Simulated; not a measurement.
# Atoms in Cd₂TeSe

Cd₂TeSe in the tetragonal space group P4̄m2, with a = 4.396 Å and c = 6.194 Å. Cell and atoms were relaxed with LDA.

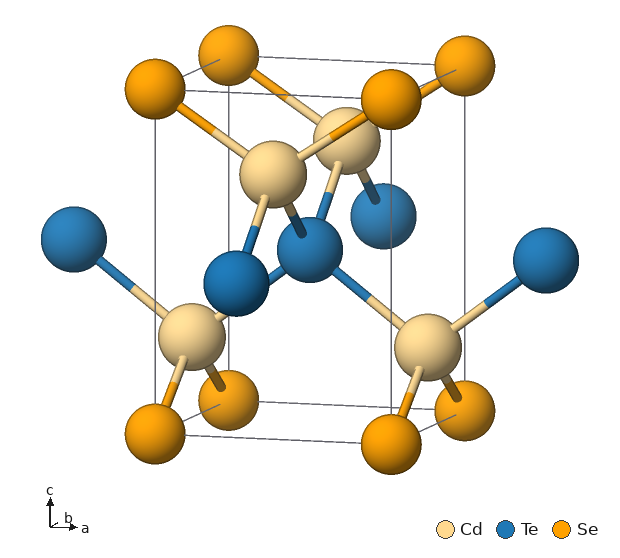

Thin lines mark the conventional cell. Atoms beyond the cell are drawn where they complete the neighbours of those inside.

**How many Se or Te atoms surround each Cd, and how are they arranged?** Two Te and two Se, at the corners of a tetrahedron, two at 2.63 Å and two at 2.75 Å.

**And seen from Te: to which atoms is it bound?** To four Cd.

The structure was constructed for the calculation and doesn't come from an experiment.

The run (cell relaxation, LDA, Cd2TeSe, 8 atoms, k-mesh 6×6×6, cutoff 420 eV) took 45 s on 8 threads of Arm Neoverse V2, shared host.
